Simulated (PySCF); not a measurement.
**BH4 (charge −1): NMR shielding calculation**

The run: NMR shielding calculation of BH4 (borohydride), charge −1. Method and program: GIAO PBE0/pcSseg-1 NMR shielding, non-relativistic, gas phase (PySCF 2.14.0).

The geometry comes from this level: GFN2-xTB, MD frame at 10500 fs, 100 K. Figures and captions count atoms from 1; the log counts them from 0 in places.

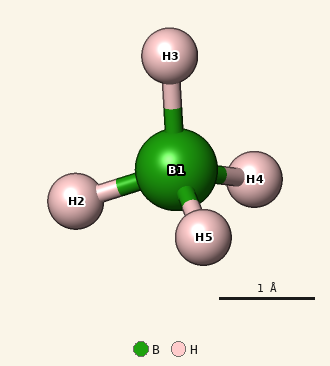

**Figure 1.** The structure (ball-and-stick view, seen at a tilt; atoms are numbered from 1 in the order of the input).

## Summary

```csv
quantity,value
outcome,converged
total energy,−27.197431 hartree
HOMO,−1.63 eV
LUMO,8.28 eV
"isotropic shielding, B",153.9 ppm
"isotropic shielding, H",31.2 to 32.7 ppm
hardware,"1 CPU thread, shared host"
peak memory,0.27 GiB
```

## The input
```
{"job": {"kind": "nmr", "xc": "PBE0", "basis": "pcSseg-1", "pop": false}, "charge": -1, "multiplicity": 1}
B     -2.326840     0.289291     5.451782
H     -3.294213     0.212925     6.107677
H     -2.242448    -0.747452     4.754938
H     -1.307544     0.358573     6.259315
H     -2.456488     1.263916     4.755689
```

The first line tells a small driver script what to run in PySCF; the rest is the geometry in Å.

Launch command:
```bash
OMP_NUM_THREADS=1 python <driver script> task.json out
```

## Output
```
coarse grid: 3568 points
cycle   1  E = -27.1189163198  dE = -2.469e-01  |g| = 4.107e-01  |ddm| = 1.549e+00
cycle   2  E = -27.1301368135  dE = -1.122e-02  |g| = 3.976e-01  |ddm| = 1.064e+00
cycle   3  E = -27.1914366267  dE = -6.130e-02  |g| = 3.247e-03  |ddm| = 4.785e-01
cycle   4  E = -27.1914408062  dE = -4.179e-06  |g| = 5.611e-04  |ddm| = 7.427e-03
final grid: 32696 points
cycle   5  E = -27.1974292140  dE = -9.726e-06  |g| = 2.395e-03  |ddm| = 1.007e-02
cycle   6  E = -27.1974294215  dE = -2.075e-07  |g| = 2.178e-03  |ddm| = 4.263e-03
cycle   7  E = -27.1974310699  dE = -1.648e-06  |g| = 9.659e-05  |ddm| = 2.319e-03
cycle   8  E = -27.1974310735  dE = -3.595e-09  |g| = 1.459e-05  |ddm| = 1.383e-04
cycle   9  E = -27.1974310736  dE = -8.717e-11  |g| = 1.594e-06  |ddm| = 2.921e-05
converged SCF energy = -27.1974310736

GIAO shielding tensors (ppm)
atom      isotropic    diamagn.    paramagn.     s11        s22        s33       span
  0 B      153.900     184.430     -30.529    150.544    153.472    157.686      7.142
  1 H       32.730      31.690       1.040     31.367     31.590     35.232      3.865
  2 H       31.753      28.824       2.929     30.256     30.682     34.323      4.067
  3 H       31.203      29.174       2.029     29.815     30.056     33.737      3.921
  4 H       32.293      29.646       2.647     30.894     31.151     34.833      3.939
```

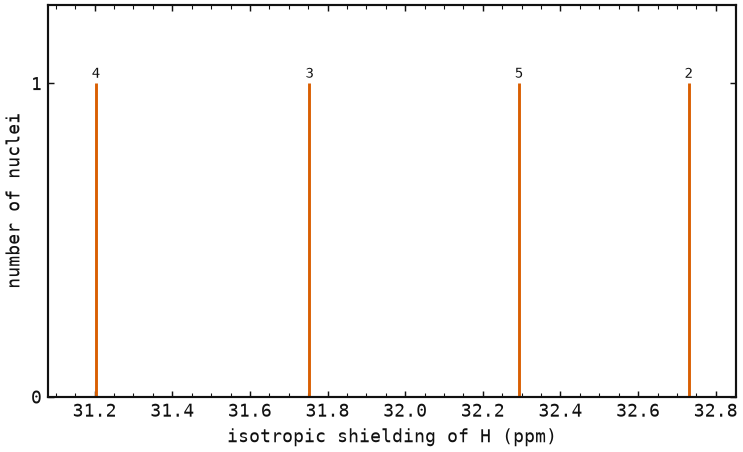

**Figure 2.** Isotropic shieldings of the hydrogen nuclei in this fixed geometry, labelled by atom number; shielding grows to the right, so chemical shift grows to the left. The least shielded is H4 (31.2 ppm), the most shielded H2 (32.7 ppm).

Run time: the PBE0/pcSseg-1 NMR shielding run behind this (5 atoms in its input) took 0.47 s of wall time on one thread of Arm Neoverse V1. The machine was shared with other jobs, which can slow a run.
